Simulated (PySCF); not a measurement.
# C₄H₁₅BN₂ (SMILES [BH3-][N+](C)(C)CCN): what the fields show

The calculation's input:

```
{"job": {"kind": "uv", "xc": "wB97X-D", "basis": "def2-SVPD", "ip": true, "dynamic": true}, "charge": 0, "multiplicity": 1}
B     -2.013964    -1.020746     0.528474
N     -0.746724    -0.052984     0.140907
C     -0.901574     0.390575    -1.253152
C     -0.767875     1.121500     1.036307
C      0.489943    -0.860079     0.321558
C      1.771213    -0.358729    -0.323713
N      2.182949     0.954577     0.128333
H     -2.009652    -1.925710    -0.300746
H     -3.012576    -0.312913     0.458873
H     -1.794207    -1.421353     1.667310
H     -0.134857     1.134648    -1.515751
H     -1.901210     0.829459    -1.361534
H     -0.835197    -0.480314    -1.917442
H     -1.722915     1.642229     0.895936
H     -0.724789     0.766401     2.073728
H      0.080727     1.782494     0.815715
H      0.617918    -0.989153     1.406648
H      0.261325    -1.857012    -0.082364
H      2.520958    -1.159620    -0.148769
H      1.638026    -0.319809    -1.417034
H      3.009842     1.266701    -0.375330
H      2.435324     0.933399     1.115300
```

Run with:

```sh
OMP_NUM_THREADS=1 python probes_run.py task.json out
```

Geometry: PBE0-D3(BJ)/def2-SVP.

Theory: PySCF, wB97X-D/def2-SVPD, SCF density, gas phase.

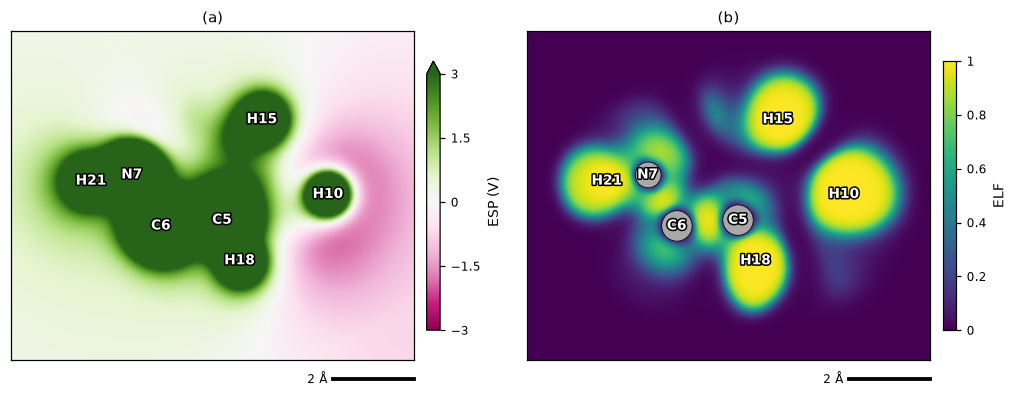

Figure 1. (a) electrostatic potential; (b) ELF on the plane of atoms C5, C6 and N7. Grey discs cover the atomic cores in the ELF map.

Question: Read the bonding off the picture.

Answer: Atoms in the plane: C, N and H. C–N (1.45 Å): the ELF peaks at about 0.95 between the atoms: a shared electron pair. C–C (1.52 Å): the ELF peaks at about 0.95 between the atoms (a shared electron pair). N–H (1.02 Å): the ELF climbs to about 1 towards the hydrogen, as it does in any bond to H (an ordinary covalent bond to hydrogen). C–H (1.10 Å): the ELF climbs to about 1 towards the hydrogen; a covalent bond by its length. In this plane, outside the dense part of the molecule, the potential is most negative (−1.8 V) near H10.

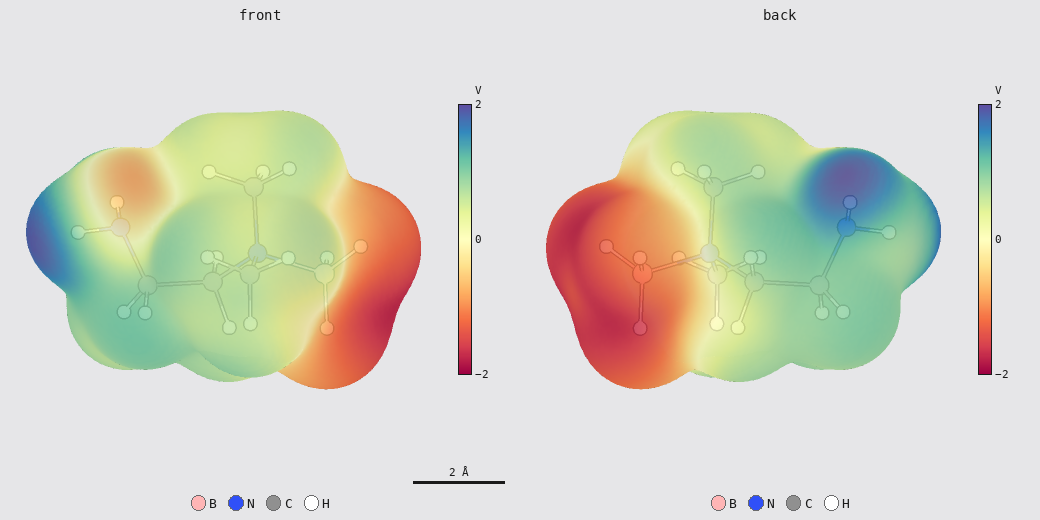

Figure 2. The electrostatic potential painted on the density surface at 0.002 e/bohr³, seen from the front and from behind; red is negative and blue positive.

Question: Which sites attract a positive test charge, and which a negative one?

Answer: A positive charge is drawn to the negative regions and a negative charge to the positive ones. The most negative region (about −1.7 V) lies over H9, the most positive (about +1.9 V) over H21 and H22.

Question: How polar is the molecule by this calculation?

Answer: Its dipole moment is 6.05 D.

The TDDFT wB97X-D/def2-SVPD run behind this (22 atoms in its input) took 21 min of wall time on one thread of Intel Xeon at 2.5 GHz, with a peak memory of 1.2 GiB. The host was shared with other jobs, which can slow a run.
